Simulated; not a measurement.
# Layer-resolved density of states of Cl/Mo(100)

The density of states of Cl/Mo(100), projected onto the atoms of each layer (RPBE, 5 × 5 k-points in the plane). Symbols along the top name the layers, the dashed line is the Fermi level. The brightest or darkest 1 % of values share one colour.

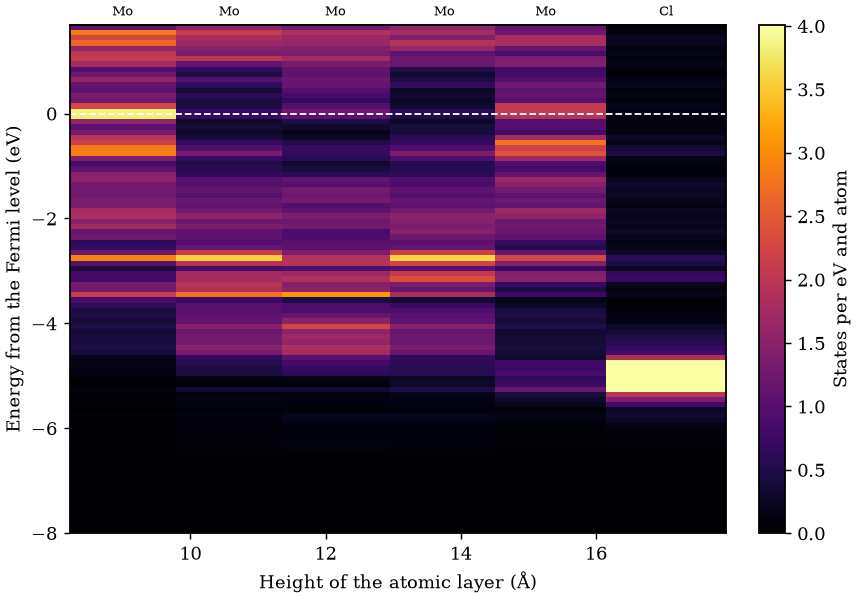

The filled Cl states in this window gather around −5.0 eV: 80 % of them lie within 0.75 eV of it. Within 1 eV of the Fermi level the Mo layer at 9.0 Å has the most states, 1.82 per eV and atom, and the Cl layer at 17.0 Å the fewest, 0.17. There is one Cl atom to 19.8 Å² of surface. Cl sits on the upper face alone, in hollows; whether it would rather sit elsewhere isn't told here. The lower face is bare. Only some of the empty bands were computed, so the map stops below the last of them and may lack states near its top.

Run time: 4.2 min on 4 threads of Arm Neoverse V1, shared host (relaxation of atoms and DOS, RPBE, Mo10Cl, 22 atoms, k-mesh 5×5×1, cutoff 420 eV).
